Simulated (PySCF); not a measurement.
# triplet C2H5I at 6 levels

We compute a comparison of 6 runs (U-revPBE/def2-SVP, UB3LYP/def2-SVP, UM06-2X/def2-SVP, UPBE/def2-SVP, UPBE0/def2-SVP, UCCSD(T)/def2-SVP) of triplet C2H5I. The job is set up through a Python script.

The results are computed with PySCF 2.14.0.

1 further run of the same task is left out (set aside as unsound or not needed).

## (1) The molecule

The species is C2H5I (8 atoms), meant as a triplet with charge 0. SMILES of the parent species: `CCI`. The coordinates come from a PBE0-D4/def2-TZVP relaxation. That shape belongs to the parent species and isn't relaxed for this state.

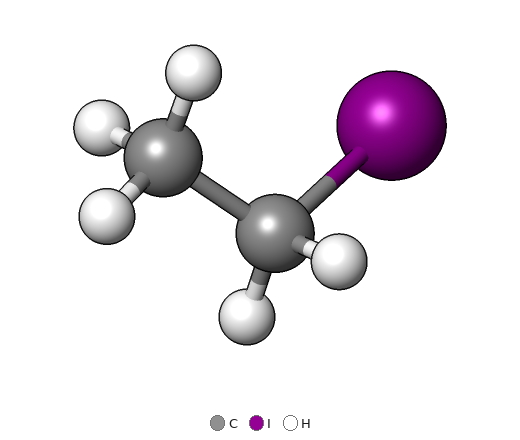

The structure, seen from a chosen angle (carbon grey, iodine purple, hydrogen white).

## (2) A single-point energy at U-revPBE/def2-SVP (core potential) (run 1)

Contents of calc.py:

```python
from pyscf import gto, dft

molecule = gto.M(
    atom='''
C     -0.945222     1.100161    -0.566578
C      0.477439    -1.197935     0.328869
I      3.997659    -0.219114     2.101734
H     -2.718862     0.507108    -1.453218
H      0.140822     2.166439    -1.957019
H     -1.401874     2.362725     0.997756
H      0.999419    -2.458231    -1.208990
H     -0.549381    -2.261152     1.757483
''',
    basis='def2-svp',
    unit='bohr',
    ecp={'I': 'def2-svp'},
    spin=2,
    verbose=4,
    max_memory=1860,
)

myscf = dft.UKS(molecule, xc='revpbe')
myscf.conv_tol = 1e-10
myscf.grids.level = 5
myscf.kernel()
if not myscf.converged:
    myscf = myscf.newton().run(myscf.mo_coeff, myscf.mo_occ)

energy = myscf.e_tot
print(f'total energy: {energy:.8f} hartree')
```

Command:

```console
$ OMP_NUM_THREADS=1 python calc.py
```

The program printed:

```text
PySCF version 2.14.0

[... 59 lines left out ...]
[... the frontier-level lines of each cycle are left out ...]
[... 11 lines left out ...]
[... 11 lines left out ...]
[... 11 lines left out ...]
[... 11 lines left out ...]
[... 11 lines left out ...]
[... 5 lines left out ...]

cycle= 12 E= -376.712412335722  delta_E= -4.35e-08  |g|= 9.43e-05  |ddm|= 0.000785


cycle= 13 E= -376.712412342023  delta_E= -6.3e-09  |g|= 1.79e-05  |ddm|= 0.000214


cycle= 14 E= -376.712412342275  delta_E= -2.52e-10  |g|= 4.69e-06  |ddm|= 4.18e-05


cycle= 15 E= -376.712412342296  delta_E= -2.06e-11  |g|= 1.53e-06  |ddm|= 1.78e-05


Extra cycle  E= -376.712412342294  delta_E= 1.88e-12  |g|= 1.33e-06  |ddm|= 7.85e-06
converged SCF energy = -376.712412342294  <S^2> = 2.0026691  2S+1 = 3.0017789
total energy: -376.71241234 hartree
```

It took 36 s on 1 thread of Arm Neoverse V1, shared host; peak memory 0.41 GiB.

## (3) A single-point energy at UB3LYP/def2-SVP (core potential) (run 2)

Contents of calc.py:

```python
from pyscf import gto, dft

molecule = gto.M(
    atom='''
C     -0.945222     1.100161    -0.566578
C      0.477439    -1.197935     0.328869
I      3.997659    -0.219114     2.101734
H     -2.718862     0.507108    -1.453218
H      0.140822     2.166439    -1.957019
H     -1.401874     2.362725     0.997756
H      0.999419    -2.458231    -1.208990
H     -0.549381    -2.261152     1.757483
''',
    ecp={'I': 'def2-svp'},
    max_memory=1860,
    charge=0,
    basis='def2-svp',
    spin=2,
    verbose=4,
    unit='bohr',
)

mf = dft.UKS(molecule)
mf.xc = 'b3lyp'
mf.grids.level = 5
mf.conv_tol = 1e-10
mf.kernel()
if not mf.converged:
    mf = mf.newton().run(mf.mo_coeff, mf.mo_occ)

e_tot = mf.e_tot
print('Final energy', e_tot)
```

Command:

```console
$ OMP_NUM_THREADS=1 python calc.py
```

The program printed:

```text
PySCF version 2.14.0

[... 57 lines left out ...]
[... the frontier-level lines of each cycle are left out ...]
[... 5 lines left out ...]
[... 9 lines left out ...]
[... 5 lines left out ...]
[... 5 lines left out ...]
[... 5 lines left out ...]
[... 5 lines left out ...]
[... 5 lines left out ...]
[... 5 lines left out ...]
[... 5 lines left out ...]
[... 5 lines left out ...]

cycle= 12 E= -376.790419709027  delta_E= -1.33e-08  |g|= 3.27e-05  |ddm|= 0.00053


cycle= 13 E= -376.790419710074  delta_E= -1.05e-09  |g|= 1.23e-05  |ddm|= 0.000124


cycle= 14 E= -376.790419710199  delta_E= -1.26e-10  |g|= 2.79e-06  |ddm|= 2.81e-05


cycle= 15 E= -376.790419710205  delta_E= -5.85e-12  |g|= 1.43e-06  |ddm|= 9.66e-06


Extra cycle  E= -376.790419710204  delta_E= 1.08e-12  |g|= 1.39e-06  |ddm|= 4.66e-06
converged SCF energy = -376.790419710204  <S^2> = 2.0035165  2S+1 = 3.0023434
Final energy -376.79041971020393
```

Run time: 37 s. Hardware: 1 thread of Arm Neoverse V1, shared host; peak memory 0.42 GiB.

Runs 3 to 5 aren't shown in full; the table further down has their settings and results.

## (4) The energy at UCCSD(T)/def2-SVP (core potential) (run 6)

Contents of calc.py:

```python
from pyscf import gto, cc

mol = gto.Mole()
mol.atom = '''
C   -0.500190   0.582180  -0.299820
C    0.252650  -0.633920   0.174030
I    2.115470  -0.115950   1.112190
H   -1.438760   0.268350  -0.769010
H    0.074520   1.146430  -1.035610
H   -0.741840   1.250300   0.527990
H    0.528870  -1.300840  -0.639770
H   -0.290720  -1.196550   0.930020
'''
mol.max_memory = 1860
mol.basis = 'def2-svp'
mol.spin = 2
mol.ecp = {'I': 'def2-svp'}
mol.verbose = 3
mol.build()

mf = mol.UHF()
mf.conv_tol = 1e-10
mf.kernel()
if not mf.converged:
    mf = mf.newton().run(mf.mo_coeff, mf.mo_occ)

mycc = cc.CCSD(mf, frozen=6)
mycc.kernel()
e_t = mycc.ccsd_t()
energy = mycc.e_tot + e_t
print('Final energy', energy)
```

Command:

```console
$ OMP_NUM_THREADS=1 python calc.py
```

The program printed:

```text
WARN: HOMO -0.530176862095518 >= LUMO -0.701712350225961

WARN: HOMO 0.0620559523061281 >= LUMO 0.0609282592605673

WARN: HOMO -0.106695300717567 >= LUMO -0.261636414909454

WARN: HOMO -0.137987052963865 >= LUMO -0.159743332046389

converged SCF energy = -375.081788229967  <S^2> = 2.0187973  2S+1 = 3.0125054
E(UCCSD) = -375.5176377702301  E_corr = -0.4358495402632397
UCCSD(T) correction = -0.0112441454020992
Final energy -375.5288819156322
```

Run time: 3.5 min. Hardware: 1 thread of Arm Neoverse V1, shared host; peak memory 1.2 GiB.

## (5) All runs side by side

```csv
run,level,integration grid,frozen core orbitals,energy (Eh),dipole moment (D) of the reference,HOMO energy (eV),⟨S²⟩,wall time
1,U-revPBE/def2-SVP (core potential),5,–,-376.712412,0.51,-1.69,2.003,36 s
2,UB3LYP/def2-SVP (core potential),5,–,-376.790420,0.37,-2.55,2.004,37 s
3,UM06-2X/def2-SVP (core potential),5,–,-376.569318,0.28,-3.66,2.006,74 s
4,UPBE/def2-SVP (core potential),5,–,-376.565401,0.54,-1.72,2.002,37 s
5,UPBE0/def2-SVP (core potential),5,–,-376.609449,0.42,-2.82,2.005,34 s
6,UCCSD(T)/def2-SVP (core potential),–,6,-375.528882,0.45,-5.44,2.019,3.5 min
```

## (6) Outcome

| quantity | value |
| --- | --- |
| run 6: total energy | -375.52888 Eh |
| run 6: dipole moment (Hartree–Fock density) | 0.45 D |
| run 6: HOMO energy (Hartree–Fock orbitals) (highest over α and β) | -5.44 eV |
| run 6: LUMO energy (Hartree–Fock orbitals) (lowest over α and β) | -1.22 eV |
| run 6: correlation energy (6 core orbitals frozen) | -447.1 mEh |
| run 6: (T) correction | -11.24 mEh |
| run 6: ⟨S²⟩ of the reference determinant | 2.019 |
| run 6: T1 diagnostic | 0.010 |

What this shows: Over runs 1, 2, 3, 4, 5 the dipole moment (its size) runs from 0.28 D (UM06-2X/def2-SVP) to 0.54 D (UPBE/def2-SVP). Totals of different functionals can't be ranked against each other. All runs together took 7.1 min, the longest 3.5 min.
